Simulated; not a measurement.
# Arsenene 3 layers: how its atoms lie

Arsenene 3 layers; a = 3.569 Å in the plane. The picture shows the structure after relaxing cell and atoms with PBE with D3(BJ) dispersion.

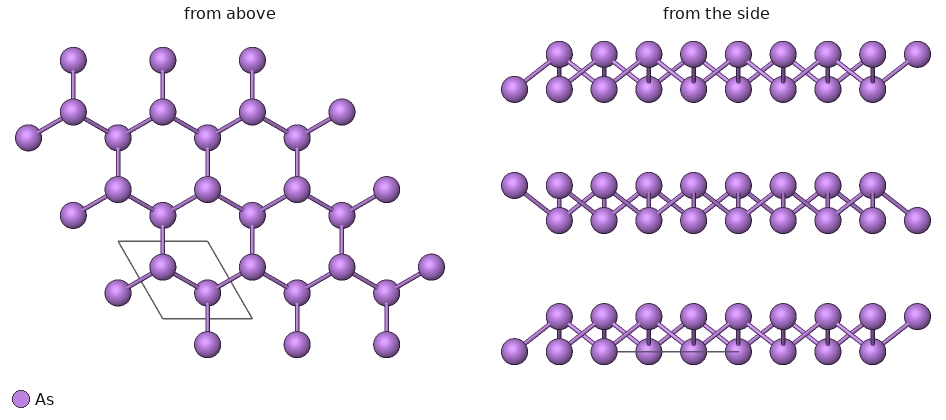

Three layers lie on one another. The gap between them, from the highest nuclei of one to the lowest of the next, measures 3.83 Å, and no bonds cross it. Atoms on its two sides lie straight above one another. Around each As lie three As, 2.49 Å away.

Run time: 80 s on 4 threads of Intel Xeon Platinum 8488C (Sapphire Rapids), shared host (cell relaxation, PBE-D3(BJ), As, 6 atoms, k-mesh 12×12×1, cutoff 420 eV).
